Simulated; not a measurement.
Single-point calculation, with input and output: SrHg

The run: single-point calculation of SrHg (Pm-3m, 2 atoms in the cell). Method and program: DFT, PBE, plane waves, PAW, no spin polarisation.

The structure was built on a prototype by a generator; it need not be a known phase.

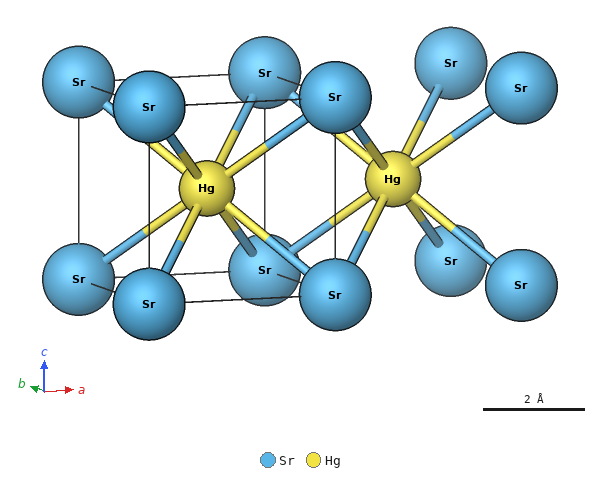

The input geometry (ball-and-stick view of the cell of the calculation, repeated 2 × 1 × 1, seen slightly off an axis). An atom can appear more than once, as a periodic image.

## Input
```yaml
crystal:
  lattice:
    - [3.9549998109, 0.0, 0.0]
    - [0.0, 3.9549998109, 0.0]
    - [0.0, 0.0, 3.9549998109]
  atoms:
    - { symbol: Sr, position: [0.0, 0.0, 0.0] }
    - { symbol: Hg, position: [0.5, 0.5, 0.5] }
basis:
  ecutwfc: 420
  ecutrho_ratio: 4
  xc_grid: 3
kpoints:
  mp_grid: { grid: [8, 8, 8] }
hamiltonian:
  xc: pbe
scf:
  occupations: { method: gaussian, width: 0.05 }
  lower_state_search: light
  mixing: { algorithm: msr1, beta: 0.3 }
output:
  forces: true
  stress: true
  write_density: true
  write_potential: true
  elf: true
  volumetric_format: npy
```

Machine: 4 threads of Arm Neoverse V1, 24 GiB of memory available, shared host.

Launched with:
```bash
dft run input.yaml --threads 4 --pin off --max-ram 9216MiB --backend cpu --events-out ev --progress --plain --runs-dir out
```

## Output
```
Engine: dft, aarch64-unknown-linux-gnu
Pseudopotentials: kind: paw
Pseudopotential: Sr, paw, valence charge 10, recommended cutoff 420 eV (normal), Sr.paw
Pseudopotential: Hg, paw, valence charge 20, recommended cutoff 420 eV (normal), Hg.paw
Functional definition: PBE
  parameter kappa = 0.804
  parameter beta = 0.06672455060314922
  exchange = pbe_x(kappa = kappa, mu = beta*pi^2/3)
  correlation = pbe_c(beta = beta)
Crystal: 2 atoms, lattice volume = 61.864 Å³
Basis set: ecut = 420 eV, 1213 PW (Γ), exchange–correlation on 81×81×81 points (27 copies of the dense FFT grid, shifted against one another)
Bands: 19, of which v1, the nominal top of the filled ones, is band 15 counted from 1 (14 counted from 0)
Symmetry: 48 space group operations
Space group: Pm-3m (ITA 221), of the structure as read, at distance tolerance 4.0e-5 Å
k-points: 35 of 512
Non-local potential: Sr, projectors of the file, l = 0: 3, l = 1: 2, l = 2: 2
Non-local potential: Hg, projectors of the file, l = 0: 3, l = 1: 2, l = 2: 2, l = 3: 1
PAW form: soft (Blöchl's): semilocal exchange-correlation on the pseudo side does not see the compensation charge
PAW one-centre angular grid: Sr, 110 points (default); XC on 64 Gauss nodes
PAW one-centre angular grid: Hg, 590 points (default); XC on 64 Gauss nodes
Initial density: superposition of atomic densities (neutral atoms: chi_scale 0, normalization atom), corrected by the library's trained network
Initial wavefunctions: pseudopotential atomic-orbital guess
Functional: x = pbe(κ = 0.804, μ = 0.2195149727645171), c = pbe(β = 0.06672455060314922)
SCF iter   1: F=—  HF=-17358.724872 eV  |F-HF|=—  |Δ(HF+E_count)|=         —  Δρ=8.96e-4  dr2=7.39e-4  ethr=1.77e-3  ⟨swp⟩=6.7  Hψ=3558  notcnv=0
preconditioner: auto → Resta (q_TF=auto, 2.418 Å⁻¹)  ε∞=4.1  [insulator: Δε(μ)=0.097 eV  Ē_g=12.046 eV  σ=0.050 eV  W_gap=0.74  n_scr=18 (ndim 8)  ℏωp=21.1 eV  f_vac=0.000  D(μ)=1.48/eV (n_scr^D=6)  ε∞_Penn≈4.1]
SCF iter   2: F=—  HF=-17358.727323 eV  |F-HF|=—  |Δ(HF+E_count)|=   2.45e-3  Δρ=6.18e-4  dr2=2.26e-4  ethr=2.46e-6  ⟨swp⟩=3.0  Hψ=1767  notcnv=0
SCF iter   3: F=—  HF=-17358.727485 eV  |F-HF|=—  |Δ(HF+E_count)|=   1.62e-4  Δρ=3.53e-4  dr2=8.85e-5  ethr=7.54e-7  ⟨swp⟩=1.1  Hψ=670  notcnv=0
SCF iter   4: F=—  HF=-17358.727543 eV  |F-HF|=—  |Δ(HF+E_count)|=   5.83e-5  Δρ=9.65e-5  dr2=9.58e-6  ethr=2.95e-7  ⟨swp⟩=2.0  Hψ=732  notcnv=0
SCF iter   5: F=—  HF=-17358.727543 eV  |F-HF|=—  |Δ(HF+E_count)|=   6.81e-8  Δρ=4.47e-5  dr2=2.03e-6  ethr=3.19e-8  ⟨swp⟩=2.0  Hψ=747  notcnv=0
SCF iter   6: F=—  HF=-17358.727543 eV  |F-HF|=—  |Δ(HF+E_count)|=   4.40e-7  Δρ=1.64e-5  dr2=3.63e-7  ethr=6.76e-9  ⟨swp⟩=2.1  Hψ=881  notcnv=0
SCF iter   7: F=-17358.727543 eV  HF=-17358.727543 eV  |F-HF|=4.86e-8  |Δ(HF+E_count)|=   1.18e-7  Δρ=6.29e-6  dr2=5.66e-8  ethr=3.33e-10  ⟨swp⟩=11.4  Hψ=4918  notcnv=0
SCF 1 converged in 7 iterations: F = -17358.727543 eV  dr2 = 5.66e-8
  greatest PAW one-centre occupation: 1.000 electrons in one spin orbital (limit 2), on the Hg atom at site 1 (counted from 0), in its partial waves of l = 0
SCF converged after 7 iterations
Free energy (F): -17358.727543 eV
Harris-Foulkes:  -17358.727543 eV  (|F-HF|=4.86e-8)
Internal energy: -17358.725681 eV  (E = F + TS)
E sigma→0 (E₀):  -17358.726612 eV
Entropy (-TS):   -0.001862 eV (-0.931 meV/atom)
Fermi energy:    10.567829 eV
--- Per-component energies (eV) ---
  E_band       = -556.926767
  E_kinetic    = 849.149002
  E_local      = -3790.540523  (includes V_loc(G=0)·N_el)
  E_nonlocal   = 272.663131
  E_hartree    = 1509.356379
  E_xc         = -394.452991
  E_vxc        = -425.268862  (∫ρ·V_xc dr)
  E_paw        = -12638.393699  (= ΣΔE_a)
  E_vpaw       = -481.630943  (= ΣTr[D̂ρ^β])
  E_aug_tail   = 0.000930  (compensation charges beyond the density's cutoff)
  E_ewald      = -3166.507911
  E_smearing   = -0.001862  (= −TS)
  E_closure    = 0.000000  (closes the sum)
  Σ components = -17358.727543   (vs F -17358.727543, Δ=0.00e0)
--- Forces (eV/Å), atoms counted from 1 ---
  atom   1  Sr    -0.00000000    -0.00000000     0.00000000
  atom   2  Hg     0.00000000    -0.00000000    -0.00000000
  max |Σ_I F_I| component: 1.05e-28 eV/Å
--- Stress (GPa, compression-positive) ---
        1.249540       0.000000       0.000000
        0.000000       1.249540       0.000000
        0.000000       0.000000       1.249540
  P = ⅓ Tr σ = 1.2495 GPa (12.495 kbar)
--- Band table (eV; the first three rows and the last of 35) ---
  k-point 0: bands = ["-104.7189", "-53.1359", "-53.1359", "-53.1359", "-25.2423", "-7.1783", "-7.1783", "-7.1783", "3.1908", "3.1908", "3.5247", "3.5247", "3.5247", "3.7465", "12.1583", "12.1583", "14.6758", "14.6758", "14.6758"]
  k-point 1: bands = ["-104.7189", "-53.1361", "-53.1359", "-53.1359", "-25.2402", "-7.2186", "-7.1757", "-7.1757", "3.2005", "3.2373", "3.5150", "3.5150", "3.5287", "3.9343", "11.7931", "12.1678", "14.1494", "14.1494", "14.1535"]
  k-point 2: bands = ["-104.7189", "-53.1363", "-53.1359", "-53.1359", "-25.2351", "-7.3139", "-7.1693", "-7.1693", "3.2242", "3.3405", "3.4919", "3.4919", "3.5384", "4.4835", "10.4438", "12.1917", "13.4401", "13.4401", "14.5086"]
  k-point 34: bands = ["-104.7189", "-53.1366", "-53.1366", "-53.1366", "-25.2012", "-7.3675", "-7.3675", "-7.3675", "3.3547", "3.3547", "3.3547", "3.7685", "3.7685", "8.0941", "9.6695", "9.6695", "9.6695", "15.8549", "15.8549"]
```

## File rho_z.tsv
```
# z_ang	rho[e/angstrom^3]
# format = dft-planar-average/11
# lattice	3.954999811	0.000000000	0.000000000
# lattice	0.000000000	3.954999811	0.000000000
# lattice	0.000000000	0.000000000	3.954999811
# sites	2
# site	38	0.000000000	0.000000000	0.000000000
# site	80	1.977499905	1.977499905	1.977499905
0.000000	4.272051e-1
0.146481	4.230397e-1
0.292963	4.022358e-1
0.439444	3.535895e-1
0.585926	2.855165e-1
0.732407	2.222155e-1
0.878889	1.866868e-1
1.025370	1.900412e-1
1.171852	2.477569e-1
1.318333	3.799272e-1
1.464815	5.827901e-1
1.611296	8.244023e-1
1.757778	1.048479e0
1.904259	1.186314e0
2.050741	1.186314e0
2.197222	1.048479e0
2.343704	8.244023e-1
2.490185	5.827901e-1
2.636667	3.799272e-1
2.783148	2.477569e-1
2.929629	1.900412e-1
3.076111	1.866868e-1
3.222592	2.222155e-1
3.369074	2.855165e-1
3.515555	3.535895e-1
3.662037	4.022358e-1
3.808518	4.230397e-1
```

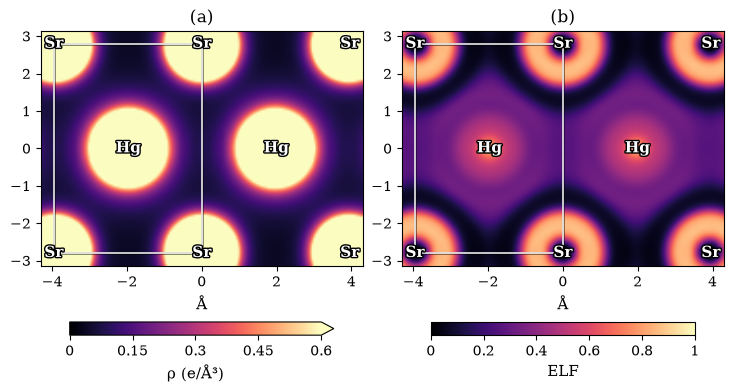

(a) valence pseudo-density; (b) electron localisation function on the (101) plane of the conventional cell. The section cuts through Sr and Hg sites. Sr–Hg (3.43 Å): the density is about 0.1 e/Å³ at the midpoint; the ELF is about 0.15 at the midpoint; no shared electron pair. Away from the nuclei the density in this plane falls to 0.04 e/Å³ at its lowest. The strong features right at Sr and Hg lie inside the PAW spheres (semicore, d or f shells) and say nothing about bonding. The fields are those of the smooth PAW valence density.

## Results in brief

```tsv
quantity	value
outcome	converged
space group (tolerance 0.01 Å)	Pm-3m (221)
electrons treated	30
free energy	−17358.7275 eV
Fermi energy	10.568 eV
pressure	1.25 GPa
largest force (length of the vector)	under 0.001 eV/Å
wall time	1.1 s (CPU time 3.9 s)
peak memory	0.35 GiB
```

## Notes

Settings chosen away from the usual ones: scf.lower_state_search = "light", scf.mixing.algorithm = "msr1", scf.mixing.beta = 0.3, basis.xc_grid = 3. Spin–orbit coupling is left out, which matters for Hg.
